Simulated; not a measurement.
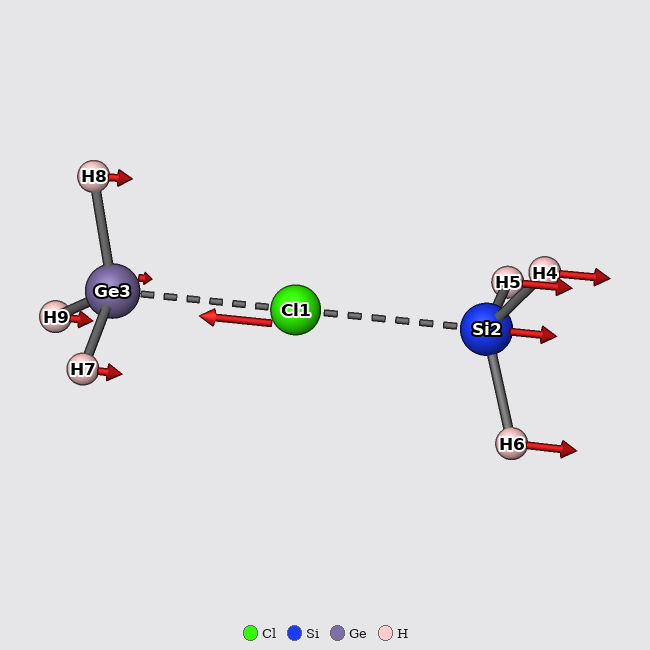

The arrows show one normal mode. Broken sticks mark bonds that form or break. State: neutral, doublet. Harmonic vibrations computed with UKS PBE0-D4/def2-TZVP at a stationary point of the same level. It is a saddle point of order 1.

### Estimate its harmonic wavenumber.

305i cm⁻¹; it is mode 1 of 21 counted from the lowest. It is the reaction coordinate: Cl1–Ge3 forms (2.37 Å), Cl1–Si2 breaks (2.47 Å), or the reverse.

Timing: the PBE0-D4/def2-TZVP vibrational analysis behind this (9 atoms in its input) took 69 s of wall time on 8 threads of Arm Neoverse V2. The host was shared with other jobs. The program was a development build.
